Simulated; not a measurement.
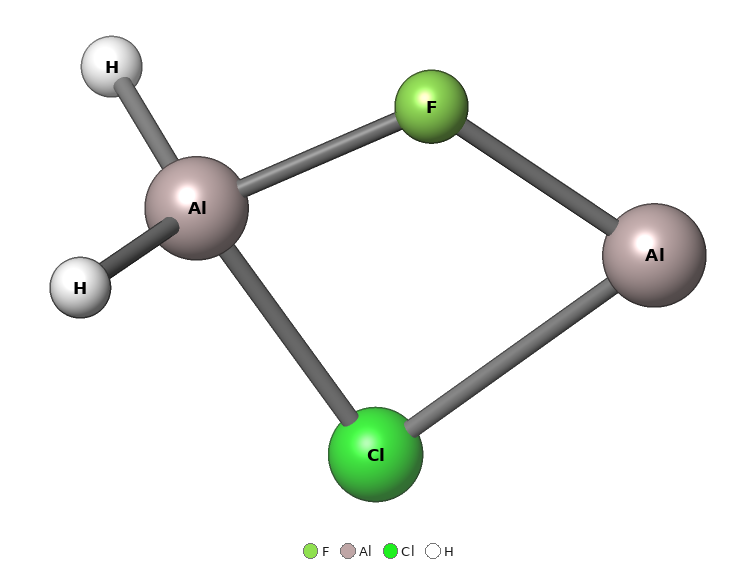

The geometry was computed by an optimisation with PBE0-D4/def2-TZVP. No frequency run is at hand to confirm it as a minimum. Level of theory: RKS PBE0-D4/def2-TZVPP.

What does the calculation give?

The species is Al₂ClFH₂.
- HOMO energy (Kohn–Sham orbital): −7.03 eV
- LUMO energy (Kohn–Sham orbital): −1.80 eV
- HOMO–LUMO gap: 5.23 eV

Timing: the PBE0-D4/def2-TZVPP run behind this (6 atoms in its input) took 3.7 s on 2 threads of Arm Neoverse V2. The host was shared, and the program was a development build.
